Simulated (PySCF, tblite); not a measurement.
# C5H14AlP: geometry, infrared bands and NMR shifts

What infrared bands and NMR shifts should C5H14AlP (`C[P+](C)([AlH3-])C1CC1`) show?

Computed with tblite 0.8.0 and PySCF 2.14.0, with density-fitted response routines of our own, on a single molecule in the gas phase. Atoms count from 0, in the outputs and in this text.

### 1 The starting structure

21 atoms, charge 0, multiplicity 1; geometry from: force field or distance geometry start.

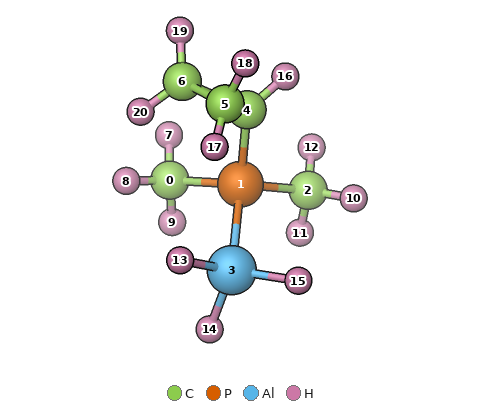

The starting geometry (carbon green, phosphorus orange, aluminium blue, hydrogen pink), atoms numbered; sticks join atoms by distance.

### 2 Optimising the geometry with GFN2-xTB

The job: settings as JSON, then the geometry in Å.

```
{"job": {"kind": "relax", "xc": "GFN2-xTB", "basis": "xTB"}, "charge": 0, "multiplicity": 1}
C     -0.441300    -1.515100    -1.063000
P     -0.584200    -0.158400     0.141900
C     -1.819600    -0.613300     1.365600
Al    -1.196300     1.710700    -0.985300
C      0.997800    -0.034200     1.006200
C      2.010100     0.996900     0.601500
C      2.175000    -0.409200     0.104500
H     -0.009800    -2.417800    -0.577400
H      0.242400    -1.239700    -1.895600
H     -1.485400    -1.714500    -1.430000
H     -2.062200     0.204000     2.089000
H     -2.764400    -0.851900     0.798500
H     -1.493900    -1.529700     1.909600
H     -0.001600     2.297600    -1.878700
H     -2.386600     1.380200    -1.976100
H     -1.563600     2.840800     0.089800
H      1.057100    -0.337700     2.071500
H      1.702500     1.803000    -0.070600
H      2.791200     1.273000     1.369200
H      2.871700    -1.109000     0.608000
H      1.952100    -0.558800    -0.969600
```

Started as:

```console
OMP_NUM_THREADS=1 python probes_run.py task.json out
```

This one command runs all jobs of the session in turn.

Standard output:

```text
step      E/eV     max force
  0    -582.00917    3.679
  1    -582.35544    2.564
  2    -582.64102    1.022
  3    -582.73813    0.679
  4    -582.83100    0.522
  5    -582.85600    0.361
  6    -582.87389    0.306
  7    -582.88828    0.272
  8    -582.90168    0.302
  9    -582.91445    0.244
 10    -582.92456    0.229
 11    -582.93225    0.204
 12    -582.94071    0.250
 13    -582.94997    0.242
 14    -582.95633    0.146
 15    -582.95973    0.126
 16    -582.96227    0.129
 17    -582.96554    0.165
 18    -582.97017    0.163
 19    -582.97483    0.115
 20    -582.97784    0.087
 21    -582.97933    0.072
 22    -582.98060    0.084
 23    -582.98220    0.084
 24    -582.98393    0.089
 25    -582.98574    0.108
 26    -582.98758    0.130
 27    -582.98940    0.123
 28    -582.99090    0.082
 29    -582.99191    0.076
 30    -582.99262    0.076
 31    -582.99340    0.074
 32    -582.99442    0.087
 33    -582.99556    0.086
 34    -582.99653    0.066
 35    -582.99725    0.069
 36    -582.99791    0.077
 37    -582.99869    0.097
 38    -582.99965    0.093
 39    -583.00071    0.076
 40    -583.00182    0.073
 41    -583.00318    0.127
 42    -583.00505    0.162
 43    -583.00743    0.161
 44    -583.00990    0.145
 45    -583.01190    0.096
 46    -583.01338    0.099
 47    -583.01480    0.094
 48    -583.01654    0.140
 49    -583.01864    0.146
 50    -583.02075    0.140
 51    -583.02258    0.140
 52    -583.02383    0.113
 53    -583.02584    0.116
 54    -583.02849    0.098
 55    -583.03379    0.188
 56    -583.03786    0.193
 57    -583.04167    0.188
 58    -583.04589    0.161
 59    -583.05039    0.156
 60    -583.05335    0.139
 61    -583.05585    0.079
 62    -583.05682    0.072
 63    -583.05887    0.097
 64    -583.06088    0.108
 65    -583.06263    0.082
 66    -583.06374    0.085
 67    -583.06471    0.081
 68    -583.06604    0.084
 69    -583.06797    0.119
 70    -583.07010    0.110
 71    -583.07185    0.083
 72    -583.07318    0.078
 73    -583.07422    0.072
 74    -583.07506    0.060
 75    -583.07578    0.081
 76    -583.07651    0.061
 77    -583.07711    0.058
 78    -583.07759    0.059
 79    -583.07812    0.060
 80    -583.07867    0.048
 81    -583.07913    0.044
 82    -583.07950    0.052
 83    -583.07987    0.054
 84    -583.08033    0.052
 85    -583.08092    0.061
 86    -583.08164    0.058
 87    -583.08253    0.083
 88    -583.08368    0.084
 89    -583.08511    0.101
 90    -583.08665    0.101
 91    -583.08803    0.080
 92    -583.08913    0.065
 93    -583.09003    0.071
 94    -583.09076    0.075
 95    -583.09133    0.069
 96    -583.09180    0.072
 97    -583.09241    0.073
 98    -583.09350    0.063
 99    -583.09437    0.069
100    -583.09553    0.091
101    -583.09681    0.093
102    -583.09796    0.096
103    -583.09880    0.086
104    -583.09953    0.056
105    -583.10027    0.040
106    -583.10083    0.049
107    -583.10136    0.058
108    -583.10188    0.054
109    -583.10240    0.051
110    -583.10283    0.039
111    -583.10310    0.033
112    -583.10327    0.032
113    -583.10346    0.033
114    -583.10375    0.040
115    -583.10415    0.047
116    -583.10458    0.039
117    -583.10491    0.036
118    -583.10512    0.035
119    -583.10527    0.031
120    -583.10537    0.021
121    -583.10545    0.017
122    -583.10551    0.021
123    -583.10557    0.023
124    -583.10565    0.022
125    -583.10574    0.027
126    -583.10586    0.027
127    -583.10599    0.035
128    -583.10611    0.034
129    -583.10620    0.022
130    -583.10627    0.020
131    -583.10634    0.017
132    -583.10639    0.020
133    -583.10644    0.016
134    -583.10648    0.016
135    -583.10653    0.018
136    -583.10659    0.019
137    -583.10665    0.019
138    -583.10670    0.015
139    -583.10674    0.013
140    -583.10680    0.017
141    -583.10688    0.020
142    -583.10698    0.023
143    -583.10712    0.024
144    -583.10726    0.024
145    -583.10740    0.029
146    -583.10750    0.024
147    -583.10758    0.016
148    -583.10764    0.014
149    -583.10768    0.011
150    -583.10771    0.011
151    -583.10773    0.011
152    -583.10775    0.012
153    -583.10778    0.014
154    -583.10780    0.013
155    -583.10782    0.009
```

Along the way: (not every step is listed)

```csv
step,energy from step 0 (eV),largest force (eV/Å)
0,0.0000,3.6790
1,-0.3463,2.5645
2,-0.6318,1.0225
3,-0.7290,0.6794
4,-0.8218,0.5218
5,-0.8468,0.3614
6,-0.8647,0.3064
7,-0.8791,0.2716
8,-0.8925,0.3023
22,-0.9714,0.0845
36,-0.9887,0.0768
50,-1.0116,0.1400
64,-1.0517,0.1076
78,-1.0684,0.0594
92,-1.0800,0.0654
106,-1.0917,0.0486
120,-1.0962,0.0212
134,-1.0973,0.0159
148,-1.0985,0.0145
150,-1.0985,0.0114
151,-1.0986,0.0106
152,-1.0986,0.0117
153,-1.0986,0.0141
154,-1.0986,0.0133
155,-1.0986,0.0091
```

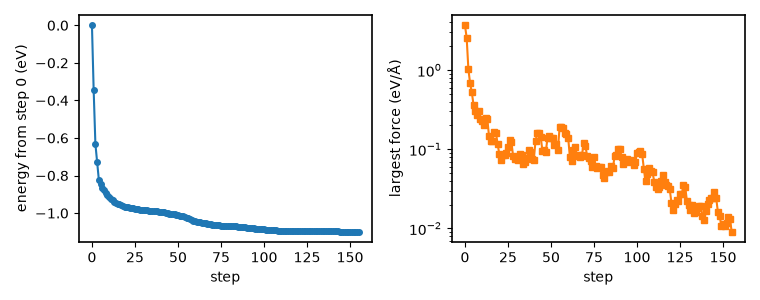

Energy and force, step by step.

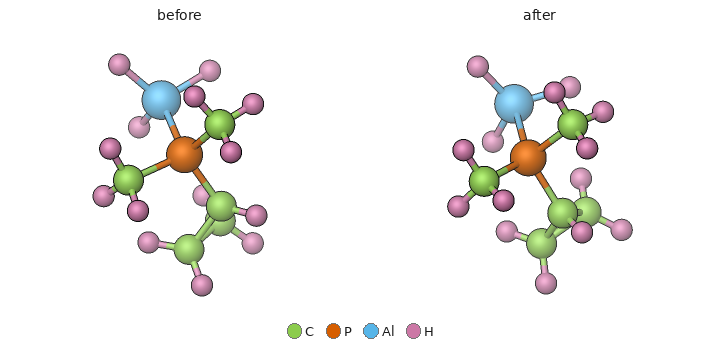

Before and after, at one scale.

Distances of close pairs at the start and the end, largest changes first:

```csv
bond,before (Å),after (Å),change (Å)
P1–Al3,2.267,2.485,+0.218
C5–H18,1.129,1.080,-0.050
C2–H11,1.127,1.089,-0.038
C0–H9,1.125,1.089,-0.036
Al3–H13,1.603,1.570,-0.033
P1–C2,1.797,1.829,+0.031
C2–H10,1.118,1.089,-0.029
C6–H19,1.108,1.080,-0.028
```

The end geometry stands in the next job.

### 3 Vibrational analysis with GFN2-xTB

The job: settings as JSON, then the geometry in Å.

```
{"job": {"kind": "ir", "xc": "GFN2-xTB", "basis": "xTB"}, "charge": 0, "multiplicity": 1}
C     -0.662771    -1.958047    -0.893269
P     -0.549623    -0.286400    -0.137470
C     -1.727074    -0.431499     1.253966
Al    -0.955505     1.952651    -1.135657
C      1.051585    -0.349252     0.714062
C      1.705277     0.986227     0.937875
C      2.247256     0.064602    -0.098123
H     -0.529643    -2.734049    -0.140654
H      0.105868    -2.054157    -1.657866
H     -1.639378    -2.064329    -1.363065
H     -1.674476     0.483411     1.842114
H     -2.734917    -0.527609     0.852100
H     -1.496344    -1.291774     1.881532
H      0.382572     2.209976    -1.915983
H     -2.250036     1.554576    -1.931517
H     -1.163664     2.691599     0.243901
H      1.179752    -1.123212     1.465016
H      1.163313     1.859780     0.591879
H      2.268555     1.139221     1.846336
H      3.188616    -0.431037     0.088318
H      2.081716     0.326264    -1.134562
```

Standard output:

```text
mode    cm-1     km/mol
  1      61.3      0.57
  2      68.0      0.27
  3      75.4      0.31
  4     132.0      0.03
  5     149.9      0.22
  6     156.4      0.15
  7     165.5      0.24
  8     184.9      0.36
  9     227.0      0.36
 10     267.1      0.30
 11     325.8      1.62
 12     345.1      2.79
 13     400.0      4.12
 14     409.0      3.87
 15     677.3      4.05
 16     732.6      5.44
 17     738.1    821.41
 18     745.3    282.81
 19     758.0    304.73
 20     764.1    144.04
 21     803.0      5.94
 22     808.4     15.76
 23     818.6      1.43
 24     853.8     33.28
 25     881.1     48.01
 26     923.0     58.19
 27     961.8      0.19
 28     990.5     25.13
 29    1026.2     20.70
 30    1061.8      0.14
 31    1067.6      1.55
 32    1078.2      1.45
 33    1145.1      0.57
 34    1203.9      3.05
 35    1307.1      6.10
 36    1312.9      2.79
 37    1324.3      4.64
 38    1416.9      2.07
 39    1419.0      2.64
 40    1430.8      6.24
 41    1432.4      3.56
 42    1441.0      6.90
 43    1467.7      1.55
 44    1625.1    272.64
 45    1659.6    205.36
 46    1669.3    424.29
 47    2984.6      0.91
 48    2988.1      7.90
 49    2992.1     19.95
 50    3000.9      3.29
 51    3006.0     13.48
 52    3007.4      8.18
 53    3013.6      7.34
 54    3023.7     13.70
 55    3062.2      6.38
 56    3083.2     14.19
 57    3095.3     51.67
```

The strongest bands and the atoms that carry them (share of the mass-weighted mode):

| cm⁻¹ | km/mol | atoms |
| --- | --- | --- |
| 738 | 821.4 | H13 32 %, H15 30 %, H14 25 % |
| 745 | 282.8 | H14 46 %, H13 33 % |
| 758 | 304.7 | H15 40 %, H13 24 % |
| 764 | 144.0 | C2 22 %, H15 20 %, P1 16 % |
| 923 | 58.2 | H10 17 %, H8 16 %, H7 15 %, H12 14 % |
| 1625 | 272.6 | H15 96 % |
| 1660 | 205.4 | H13 77 %, H14 21 % |
| 1669 | 424.3 | H14 75 %, H13 20 % |

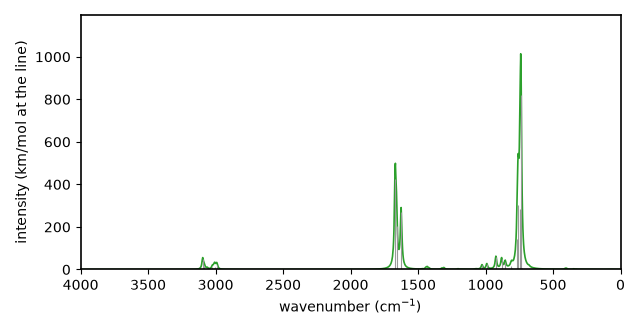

The infrared spectrum from these modes, unscaled. Lines are broadened to a width of 14 cm⁻¹ (Lorentzian).

### 4 NMR shieldings: PBE0/pcSseg-1

Same as in step 3 but for these lines:

```diff
@@ -1,2 +1,2 @@
-{"job": {"kind": "ir", "xc": "GFN2-xTB", "basis": "xTB"}, "charge": 0, "multiplicity": 1}
+{"job": {"kind": "nmr", "xc": "PBE0", "basis": "pcSseg-1"}, "charge": 0, "multiplicity": 1}
 C     -0.662771    -1.958047    -0.893269
```

Level: GIAO PBE0/pcSseg-1 NMR shielding, non-relativistic, gas phase.

Standard output:

```text
coarse grid: 17360 points
cycle   1  E = -782.0791732555  dE =  5.361e-01  |g| = 4.154e-01  |ddm| = 3.943e+00
cycle   2  E = -782.0837464886  dE = -4.573e-03  |g| = 4.180e-01  |ddm| = 7.305e-01
cycle   3  E = -782.1266953350  dE = -4.295e-02  |g| = 3.963e-02  |ddm| = 3.553e-01
cycle   4  E = -782.1271192380  dE = -4.239e-04  |g| = 1.301e-02  |ddm| = 6.819e-02
cycle   5  E = -782.1271613639  dE = -4.213e-05  |g| = 5.159e-03  |ddm| = 2.077e-02
cycle   6  E = -782.1271678039  dE = -6.440e-06  |g| = 1.279e-03  |ddm| = 5.629e-03
final grid: 155064 points
cycle   7  E = -782.1695852306  dE = -3.865e-05  |g| = 9.020e-03  |ddm| = 3.138e-02
cycle   8  E = -782.1695787612  dE =  6.469e-06  |g| = 1.045e-02  |ddm| = 1.458e-02
cycle   9  E = -782.1696059105  dE = -2.715e-05  |g| = 2.771e-04  |ddm| = 7.946e-03
cycle  10  E = -782.1696059259  dE = -1.541e-08  |g| = 1.364e-04  |ddm| = 5.547e-04
cycle  11  E = -782.1696059303  dE = -4.391e-09  |g| = 4.614e-05  |ddm| = 1.899e-04
cycle  12  E = -782.1696059308  dE = -5.043e-10  |g| = 9.040e-06  |ddm| = 4.691e-05
converged SCF energy = -782.1696059308

GIAO shielding tensors (ppm)
atom      isotropic    diamagn.    paramagn.     s11        s22        s33       span
  0 C      173.020     254.407     -81.387    163.350    166.943    188.765     25.415
  1 P      353.629     970.408    -616.778    317.410    337.840    405.638     88.228
  2 C      170.467     255.241     -84.774    157.929    166.162    187.309     29.380
  3 Al     455.503     795.681    -340.178    439.875    449.101    477.532     37.657
  4 C      176.655     258.041     -81.386    148.029    159.060    222.877     74.848
  5 C      179.555     254.485     -74.930    148.655    176.836    213.175     64.520
  6 C      181.492     254.856     -73.364    152.511    177.991    213.974     61.463
  7 H       30.386      31.910      -1.524     26.256     28.197     36.705     10.449
  8 H       30.166      31.810      -1.644     25.037     28.379     37.082     12.045
  9 H       30.423      30.971      -0.548     25.457     27.405     38.408     12.951
 10 H       29.938      32.262      -2.324     25.134     28.217     36.461     11.327
 11 H       30.313      31.253      -0.940     25.972     27.252     37.717     11.745
 12 H       30.536      32.336      -1.800     26.235     28.271     37.102     10.867
 13 H       28.177      29.499      -1.322     24.267     28.216     32.049      7.783
 14 H       28.117      29.476      -1.359     24.708     26.657     32.985      8.277
 15 H       28.002      30.056      -2.054     24.948     27.261     31.797      6.849
 16 H       31.211      34.525      -3.314     24.103     28.681     40.850     16.747
 17 H       30.371      32.547      -2.176     22.624     29.078     39.412     16.788
 18 H       30.793      31.193      -0.399     24.924     25.785     41.671     16.747
 19 H       30.914      31.191      -0.277     25.056     25.802     41.885     16.829
 20 H       31.014      32.708      -1.694     24.534     29.382     39.126     14.593
```

Wall time 47 s (1 thread of Arm Neoverse V1, shared host); peak memory 0.93 GiB.

Shifts follow as δ = σ(reference) − σ, with reference shieldings (ppm) from runs at the same level and on the same kind of geometry: 1H TMS 31.72, 13C TMS 186.9, 31P H3PO4 318.4, 27Al AlH4- 490.0. The references are single molecules in the gas phase. Shifts against hydride references such as AlH4− lie on their own scale. Atoms listed in one row are averaged.

```csv
atoms,environment,σ (ppm),δ (ppm)
"C0, C2",methyl carbon bonded to P,171.7,15.2
C4,three-membered-ring carbon,176.7,10.3
"C5, C6",three-membered-ring carbon,180.5,6.4
"H13, H14, H15",hydrogen on an aluminium bonded to P,28.10,3.62
"H7, H8, H9, H10, H11, H12",hydrogen on a methyl carbon bonded to P,30.29,1.42
"H17, H20",hydrogen on a three-membered-ring carbon,30.69,1.02
"H18, H19",hydrogen on a three-membered-ring carbon,30.85,0.86
H16,hydrogen on a three-membered-ring carbon,31.21,0.51
P1,"phosphorus bonded to 3 C, Al",353.6,-35.3
Al3,"aluminium bonded to P, 3 H",455.5,34.5
```

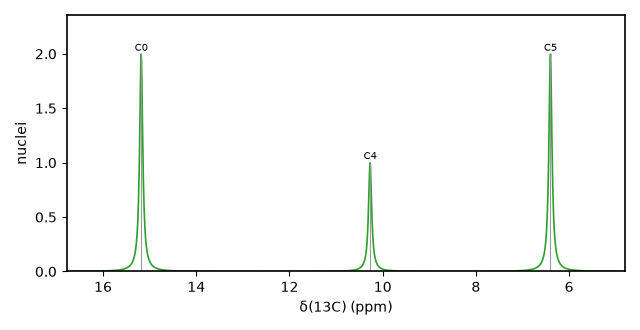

13C lines at the computed shifts, without couplings. Lines are broadened to a width of 0.08 ppm (Lorentzian).

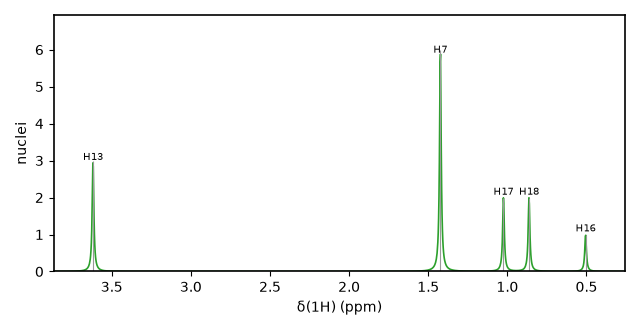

1H lines at the computed shifts, without couplings. Lines are broadened to a width of 0.01 ppm (Lorentzian).

The run also stored atomic charges by several schemes (e):

```csv
atoms,Mulliken,IAO,Hirshfeld,ESP fit
"C0, C2",-0.42,-0.61,-0.15,-0.74
P1,0.12,0.77,0.31,0.44
Al3,0.60,0.25,0.24,0.63
C4,-0.43,-0.35,-0.08,-0.11
"C5, C6",-0.19,-0.28,-0.08,-0.25
```

Hirshfeld charges:

C0 -0.15; P1 0.31; C2 -0.15; Al3 0.24; C4 -0.08; C5 -0.08; C6 -0.08; H7 0.05; H8 0.06; H9 0.06; H10 0.06; H11 0.06; H12 0.05; H13 -0.19; H14 -0.20; H15 -0.19; H16 0.05; H17 0.04; H18 0.05; H19 0.05; H20 0.05

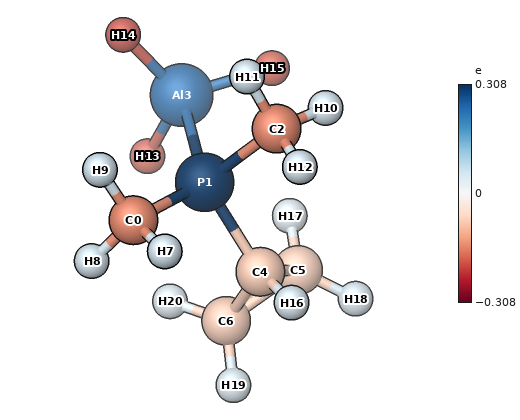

Hirshfeld charges, as colours on the atoms.

Mayer bond orders: C0–P1 1.00, P1–C2 1.01, P1–Al3 0.39, P1–C4 0.93, C4–C5 0.94, C5–C6 0.98, C6–C4 0.93.

Ring of atoms C4, C5, C6: NICS(0) -45.0, NICS(1) -9.1, NICS(1)zz -25.0 ppm.

In rings of three or four atoms NICS is ruled by the nearby σ bonds, so it says little on aromaticity.

The fields below are evaluated on a grid from the run's orbitals.

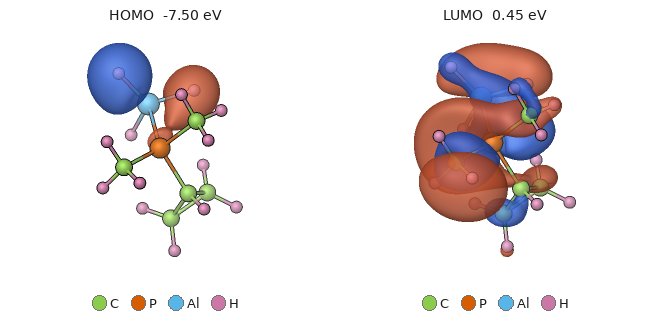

PBE0/pcSseg-1 orbitals near the gap, drawn at the value that encloses 70 % of each; the two colours are the two signs.

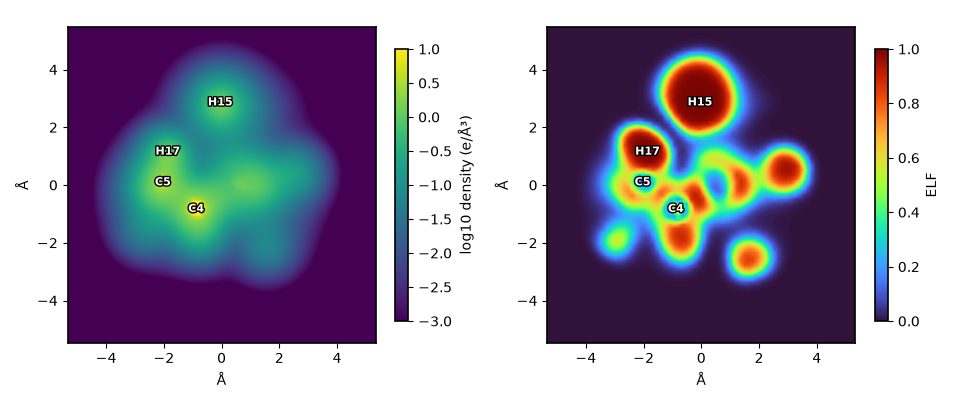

Density (left) and ELF (right) in a plane through or near 4 of the atoms.

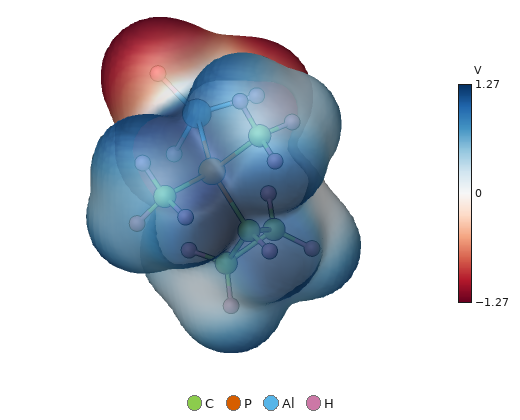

Electrostatic potential on the surface of density 0.002 e/bohr³; red is low, blue high. It runs from -1.20 to 1.27 V.

### 5 Outcome

| quantity | value |
| --- | --- |
| strongest single infrared mode (GFN2-xTB) | 738 cm⁻¹, 821 km/mol |
| zero-point energy (GFN2-xTB) | 102.6 kcal/mol |
| 13C shifts against TMS (PBE0/pcSseg-1) | 15.2, 10.3, 6.4 ppm |
| 1H shifts against TMS (PBE0/pcSseg-1) | 3.62, 1.42, 1.02, 0.86, 0.51 ppm |
| 31P shifts against H3PO4 (PBE0/pcSseg-1) | -35.3 ppm |
| 27Al shifts against AlH4- (PBE0/pcSseg-1) | 34.5 ppm |
| surface potential, least and greatest | -1.20 V and 1.27 V |

In words: The optimisation took 155 steps and gained 1.099 eV; among the bonded pairs, P1–Al3 changed most, from 2.267 to 2.485 Å. All 57 modes are real, so the xTB geometry is a minimum. The strongest single mode, at 738 cm⁻¹, is spread over several atoms, H13, H15, H14 among them. Unscaled tight-binding wavenumbers are off by several per cent, some by more. Its intensities can rank the bands wrongly. At PBE0/pcSseg-1: The largest span, 88 ppm, is at P1, where the paramagnetic term is -617 ppm.
